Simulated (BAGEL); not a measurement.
**HF/6-31G(d) (density fitting with qzvpp-jkfit, spherical functions) run of GeN2H4 (SMILES [NH2][Ge][NH2])**

Aim: the energy change on altering one bond length of GeN2H4 at HF/6-31G* (density fitting with qzvpp-jkfit, spherical functions), from 2 runs. 

The calculation is run with BAGEL 1.2.2.

5 further runs of the same task are left out: 4 that didn't finish, 1 set aside as unsound or not needed.

### 1 The system as given

GeN2H4 has 7 atoms, charge 0, and is taken as a singlet. As SMILES, `[NH2][Ge][NH2]`. The coordinates come from a PBE0-D4/def2-TZVP relaxation. This is one conformer, not always the lowest.

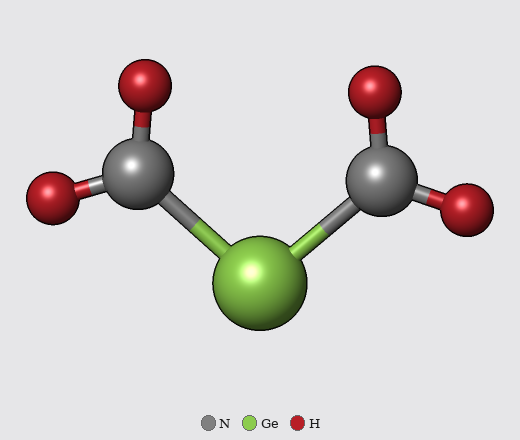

The structure, seen from a chosen angle (nitrogen grey, germanium green, hydrogen red).

### 2 A single-point energy at HF/6-31G(d) (density fitting with qzvpp-jkfit, spherical functions)

The input, calc.json:

```json
{ "bagel" : [

{
  "title" : "molecule",
  "basis" : "6-31gs.json",
  "df_basis" : "qzvpp-jkfit",
  "angstrom" : true,
  "geometry" : [
    { "atom" : "N", "xyz" : [      -1.179700,       0.092100,      -0.683900 ] },
    { "atom" : "Ge", "xyz" : [      -0.069700,      -1.237600,      -0.102500 ] },
    { "atom" : "N", "xyz" : [       1.194700,      -0.165000,       0.665000 ] },
    { "atom" : "H", "xyz" : [      -2.029900,      -0.124000,      -1.176400 ] },
    { "atom" : "H", "xyz" : [      -1.047800,       1.084700,      -0.566600 ] },
    { "atom" : "H", "xyz" : [       1.191600,       0.842500,       0.702200 ] },
    { "atom" : "H", "xyz" : [       2.002000,      -0.560700,       1.116500 ] }
  ]
},

{
  "title" : "hf"
},

{
  "title" : "print",
  "file" : "orbitals.molden",
  "orbitals" : true
}

]}
```

The basis set 6-31G* is read from a file made from the Basis Set Exchange's data (not shown).

Run with:

```console
BAGEL_NUM_THREADS=1 BAGEL calc.json > calc.out
```

The program printed:

```text
* using 1 threads per process

  ===============================================================
  ===============================================================

  *** Geometry ***

  { "atom" : "N", "xyz" : [     -2.229310,      0.174044,     -1.292384 ] },
  { "atom" : "Ge", "xyz" : [     -0.131714,     -2.338725,     -0.193697 ] },
  { "atom" : "N", "xyz" : [      2.257656,     -0.311805,      1.256668 ] },
  { "atom" : "H", "xyz" : [     -3.835955,     -0.234326,     -2.223074 ] },
  { "atom" : "H", "xyz" : [     -1.980055,      2.049786,     -1.070719 ] },
  { "atom" : "H", "xyz" : [      2.251798,      1.592094,      1.326966 ] },
  { "atom" : "H", "xyz" : [      3.783232,     -1.059569,      2.109879 ] },

  Number of auxiliary basis functions:      492

  Since a DF basis is specified, we compute 2- and 3-index integrals:
    o Being stored without compression. Storage requirement is 0.018 GB

  Number of basis functions:       68
  Number of electrons      :       50

    * METHOD: MOLECULE                             0.38

  *** RHF ***

  === Nuclear Repulsion ===
   186.5224195989

      * DIIS with orbital gradients will be used.

  === RHF iteration (6-31gs.json) ===
      0      -2186.02338653          0.02782178           0.08
      1      -2186.19995535          0.01849642           0.07
      2      -2186.31330289          0.00155391           0.07
      3      -2186.31493184          0.00050071           0.07
      4      -2186.31503365          0.00013881           0.07
      5      -2186.31505007          0.00004138           0.09
      6      -2186.31505219          0.00001290           0.07
      7      -2186.31505243          0.00000333           0.09
      8      -2186.31505244          0.00000124           0.10
      9      -2186.31505244          0.00000049           0.07
     10      -2186.31505244          0.00000014           0.07
     11      -2186.31505244          0.00000006           0.07
     12      -2186.31505244          0.00000001           0.07
     13      -2186.31505244          0.00000000           0.07
    * SCF iteration converged.

    * Permanent dipole moment:
           (   -0.039882,    -0.650580,    -0.053808) a.u.

    * METHOD: HF                                   1.33

    * METHOD: PRINT                                0.01

  ===============================================================
```

It took 2 s on 1 thread of Intel Xeon Platinum 8259CL at 2.50GHz (Skylake/Cascade Lake), shared host; peak memory 0.1 GiB.

### 3 The distorted shape

The input, calc.json:

```json
{ "bagel": [

{
  "title": "molecule",
  "basis": "6-31gs.json",
  "df_basis": "qzvpp-jkfit",
  "angstrom": true,
  "geometry": [
    { "atom": "N", "xyz": [   -1.178150,   -0.411663,   -0.702500 ] },
    { "atom": "Ge", "xyz": [   -0.068150,   -1.741363,   -0.121100 ] },
    { "atom": "N", "xyz": [    1.196250,   -0.668763,    0.646400 ] },
    { "atom": "H", "xyz": [   -2.028350,   -0.627763,   -1.195000 ] },
    { "atom": "H", "xyz": [   -1.046250,    0.580937,   -0.585200 ] },
    { "atom": "H", "xyz": [    1.191600,    0.842500,    0.702200 ] },
    { "atom": "H", "xyz": [    2.003550,   -1.064463,    1.097900 ] }
  ]
},
{
  "title": "hf"
},
{
  "title": "print",
  "file": "orbitals.molden",
  "orbitals": true
}

]}
```

The basis set 6-31G* is read from a file made from the Basis Set Exchange's data (not shown).

Run with:

```console
BAGEL_NUM_THREADS=1 BAGEL calc.json > calc.out
```

The program printed:

```text
* using 1 threads per process

  ===============================================================
  ===============================================================

  *** Geometry ***

  { "atom" : "N", "xyz" : [     -2.226381,     -0.777930,     -1.327533 ] },
  { "atom" : "Ge", "xyz" : [     -0.128785,     -3.290699,     -0.228846 ] },
  { "atom" : "N", "xyz" : [      2.260585,     -1.263779,      1.221519 ] },
  { "atom" : "H", "xyz" : [     -3.833026,     -1.186300,     -2.258223 ] },
  { "atom" : "H", "xyz" : [     -1.977126,      1.097812,     -1.105868 ] },
  { "atom" : "H", "xyz" : [      2.251798,      1.592094,      1.326966 ] },
  { "atom" : "H", "xyz" : [      3.786161,     -2.011544,      2.074730 ] },

  Number of auxiliary basis functions:      492

  Since a DF basis is specified, we compute 2- and 3-index integrals:
    o Being stored without compression. Storage requirement is 0.018 GB

  Number of basis functions:       68
  Number of electrons      :       50

    * METHOD: MOLECULE                             0.34

  *** RHF ***

  === Nuclear Repulsion ===
   184.2028221398

      * DIIS with orbital gradients will be used.

  === RHF iteration (6-31gs.json) ===
      0      -2185.89996962          0.02889001           0.07
      1      -2186.06551892          0.02106516           0.06
      2      -2186.21414764          0.00199511           0.06
      3      -2186.21634310          0.00103645           0.06
      4      -2186.21684512          0.00022538           0.06
      5      -2186.21689234          0.00007889           0.06
      6      -2186.21689853          0.00004023           0.06
      7      -2186.21689984          0.00000962           0.07
      8      -2186.21689993          0.00000364           0.06
      9      -2186.21689995          0.00000149           0.06
     10      -2186.21689995          0.00000090           0.06
     11      -2186.21689995          0.00000021           0.06
     12      -2186.21689995          0.00000011           0.06
     13      -2186.21689995          0.00000004           0.06
     14      -2186.21689995          0.00000001           0.06
     15      -2186.21689995          0.00000001           0.10
    * SCF iteration converged.

    * Permanent dipole moment:
           (    0.047140,    -0.524209,     0.001021) a.u.

    * METHOD: HF                                   1.31

    * METHOD: PRINT                                0.01

  ===============================================================
```

It took 1.9 s on 1 thread of Intel Xeon Platinum 8259CL at 2.50GHz (Skylake/Cascade Lake), shared host; peak memory 0.1 GiB.

### 4 Summary of results

At HF/6-31G* (density fitting with qzvpp-jkfit, spherical functions):

| quantity | value |
| --- | --- |
| first shape: total energy | -2186.31505 Eh |
| first shape: dipole moment | 1.66 D |
| first shape: HOMO energy | -9.16 eV |
| first shape: LUMO energy | 2.53 eV |
| first shape: HOMO–LUMO gap | 11.68 eV |
| distorted shape: total energy | -2186.21690 Eh |
| distorted shape: dipole moment | 1.34 D |
| distorted shape: HOMO energy | -9.13 eV |
| distorted shape: LUMO energy | 2.48 eV |
| distorted shape: HOMO–LUMO gap | 11.62 eV |
| energy change with the N3–H6 bond stretched from 1.008 to 1.512 Å | 2.671 eV |

In words: With the N3–H6 bond stretched from 1.008 to 1.512 Å the energy rises by 2.67 eV (258 kJ/mol). The first shape isn't relaxed at this level, so the change isn't measured from a minimum.
